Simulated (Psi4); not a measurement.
**CH2FN (SMILES [H]/N=C/F) at SOGGA11-X-D3(0)/3ZaPa-NR (DKH3, density fitting)**

Aim: the electrostatic solvation energy at fixed shape (C-PCM, water) of CH2FN at SOGGA11-X-D3(0)/3ZaPa-NR (DKH3, density fitting), from 2 runs. 

The calculation is run with Psi4 1.11.

1 further run of the same task is left out (set aside as unsound or not needed).

## (1) Starting point

The species is CH2FN (5 atoms), meant as a singlet with charge 0. As SMILES, `[H]/N=C/F`. The coordinates come from a PBE0-D4/def2-TZVP (4 decimals) relaxation.

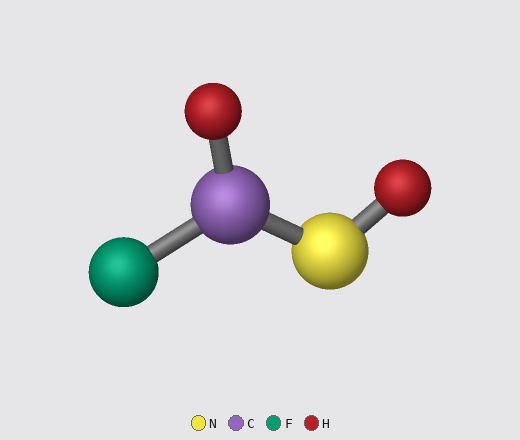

The structure, seen from a chosen angle (nitrogen yellow, carbon purple, fluorine teal, hydrogen red).

## (2) The energy at SOGGA11-X-D3(0)/3ZaPa-NR (DKH3, density fitting)

Contents of ch2fn.sdf:

```

     RDKit          3D

  5  4  0  0  0  0  0  0  0  0999 V2000
   -0.7199   -0.4544   -0.4398 N   0  0  0  0  0  0  0  0  0  0  0  0
    0.2965   -0.0345    0.1373 C   0  0  0  0  0  0  0  0  0  0  0  0
    1.2424   -0.8848    0.5208 F   0  0  0  0  0  0  0  0  0  0  0  0
   -1.3439    0.3141   -0.6673 H   0  0  0  0  0  0  0  0  0  0  0  0
    0.5748    0.9860    0.4076 H   0  0  0  0  0  0  0  0  0  0  0  0
  2  1  2  0
  3  2  1  0
  4  1  1  0
  5  2  1  0
M  END
$$$$
```

Contents of run.py:

```python
import numpy as np
from ase.calculators.psi4 import Psi4
from ase.io import read

mol = read('ch2fn.sdf')
calc = Psi4(atoms=mol, method='sogga11-x-d3', basis='3ZaPa-NR', memory='1600MB', num_threads=1, charge=0, multiplicity=1, label='calc')
calc.psi4.set_options({'scf_type': 'mem_df', 'relativistic': 'dkh', 'dkh_order': 3})
mol.calc = calc

print(f'energy: {mol.get_potential_energy():.6f} eV')
```

The run is started by

```bash
$ python run.py
```

calc.dat:

```text
[...]
  Running in c1 symmetry.
[...]
  Nuclear repulsion =   68.557568990751790
[...]
  Multiplicity = 1
[...]
  Nalpha       = 12
  Nbeta        = 12
[...]
    Number of basis functions: 153
[...]
   @DF-RKS iter   1:  -193.86980482252096   -3.77944e-01   4.01326e-03 DIIS/ADIIS
[...]
   @DF-RKS iter   8:  -194.02611558441424   -3.23034e-07   8.82314e-07 DIIS
[...]
    Orbital Energies [Eh]
    ---------------------
    Doubly Occupied:
       1A    -25.152118     2A    -14.656411     3A    -10.583529
       4A     -1.378924     5A     -1.030999     6A     -0.725597
       7A     -0.635140     8A     -0.570084     9A     -0.556241
      10A     -0.479860    11A     -0.379478    12A     -0.362798
[...]
  @DF-RKS Final Energy:  -194.02611558441424
   => Energetics <=
    Nuclear Repulsion Energy =             68.5575689907517898
    One-Electron Energy =                -401.6315727932521327
    Two-Electron Energy =                 153.4758939201865928
    DFT Exchange-Correlation Energy =     -14.4271907544519831
    Empirical Dispersion Energy =          -0.0008149476485429
    VV10 Nonlocal Energy =                  0.0000000000000000
    Total Energy =                       -194.0261155844142422
[...]
 Multipole Moments:
 ------------------------------------------------------------------------------------
     Multipole            Electronic (a.u.)      Nuclear  (a.u.)        Total (a.u.)
 ------------------------------------------------------------------------------------
 L = 1.  Multiply by 2.5417464519 to convert [e a0] to [Debye]
 Dipole X            :          2.1089387           -2.2130093           -0.1040706
 Dipole Y            :         -1.4018419            2.4948084            1.0929664
 Dipole Z            :          0.9161137           -0.8346456            0.0814681
 Magnitude           :                                                    1.1009284
[...]
```

The script printed:

```text
energy: -5279.719530 eV
```

It took 16 s on 1 thread of Intel Xeon 6975P-C (Granite Rapids), shared host; peak memory 0.83 GiB.

## (3) A single-point energy at SOGGA11-X-D3(0)/3ZaPa-NR (DKH3, density fitting, C-PCM water)

Contents of input.in:

```
memory 1600 MB

molecule {
  0 1
  N     -0.719900    -0.454400    -0.439800
  C      0.296500    -0.034500     0.137300
  F      1.242400    -0.884800     0.520800
  H     -1.343900     0.314100    -0.667300
  H      0.574800     0.986000     0.407600
  units angstrom
  symmetry c1
  no_reorient
  no_com
}

set {
  basis        3ZaPa-NR
  scf_type     mem_df
  relativistic dkh
  dkh_order    3
  pcm          true
}

pcm = {
  Units = Angstrom
  Medium {
    SolverType = CPCM
    Solvent = Water
  }
  Cavity {
    Type = GePol
    RadiiSet = Bondi
    Scaling = True
    Area = 0.3
    Mode = Implicit
  }
}

energy('sogga11-x-d3')
print_variables()
```

The run is started by

```bash
$ psi4 input.in input.out -n 1
```

input.out:

```text
[...]
  Running in c1 symmetry.
[...]
  Nuclear repulsion =   68.557568990751790
[...]
  Multiplicity = 1
[...]
  Nalpha       = 12
  Nbeta        = 12
[...]
    Number of basis functions: 153
[...]
   @DF-RKS iter   1:  -193.88732108167423   -3.94566e-01   3.92810e-03 ADIIS/DIIS
[...]
   @DF-RKS iter   8:  -194.03479300301368   -1.92524e-07   7.12144e-07 DIIS
[...]
    Orbital Energies [Eh]
    ---------------------
    Doubly Occupied:
       1A    -25.155240     2A    -14.653163     3A    -10.579643
       4A     -1.382397     5A     -1.027907     6A     -0.724043
       7A     -0.630966     8A     -0.568117     9A     -0.559206
      10A     -0.480780    11A     -0.379044    12A     -0.365227
[...]
  @DF-RKS Final Energy:  -194.03479300301368
   => Energetics <=
    Nuclear Repulsion Energy =             68.5575689907517898
    One-Electron Energy =                -401.6971968409800411
    Two-Electron Energy =                 153.5449863062074769
    DFT Exchange-Correlation Energy =     -14.4286149381552935
    Empirical Dispersion Energy =          -0.0008149476485429
    VV10 Nonlocal Energy =                  0.0000000000000000
    PCM Polarization Energy =              -0.0107215731890710
    Total Energy =                       -194.0347930030136752
[...]
 Multipole Moments:
 ------------------------------------------------------------------------------------
     Multipole            Electronic (a.u.)      Nuclear  (a.u.)        Total (a.u.)
 ------------------------------------------------------------------------------------
 L = 1.  Multiply by 2.5417464519 to convert [e a0] to [Debye]
 Dipole X            :        -13.6069928           13.5156992           -0.0912937
 Dipole Y            :         20.3723488          -18.9934483            1.3789005
 Dipole Z            :         -3.9823575            4.1058080            0.1234504
 Magnitude           :                                                    1.3874225
[...]
```

Wall time 14 s (1 thread of Intel Xeon 6975P-C (Granite Rapids), shared host); peak memory 0.82 GiB.

## (4) Outcome

At SOGGA11-X-D3(0)/3ZaPa-NR (DKH3, density fitting):

| quantity | value |
| --- | --- |
| gas phase: total energy | -194.02612 Eh |
| gas phase: dipole moment | 2.80 D |
| gas phase: HOMO energy | -9.87 eV |
| gas phase: LUMO energy | -0.19 eV |
| gas phase: HOMO–LUMO gap | 9.68 eV |
| gas phase: dispersion energy | -2.14 kJ/mol |
| C-PCM, water: total energy | -194.03479 Eh |
| C-PCM, water: dipole moment | 3.53 D |
| C-PCM, water: HOMO energy | -9.94 eV |
| C-PCM, water: LUMO energy | 0.12 eV |
| C-PCM, water: HOMO–LUMO gap | 10.06 eV |
| C-PCM, water: dispersion energy | -2.14 kJ/mol |
| C-PCM, water: solvent term in the energy | -28.1 kJ/mol |
| energy change from gas to solvent at fixed shape | -0.236 eV |

In words: The solvent model (C-PCM, water) lowers the energy by 0.24 eV (−5.4 kcal/mol) at the same shape. It holds the electrostatic part alone, without cavity or dispersion terms.
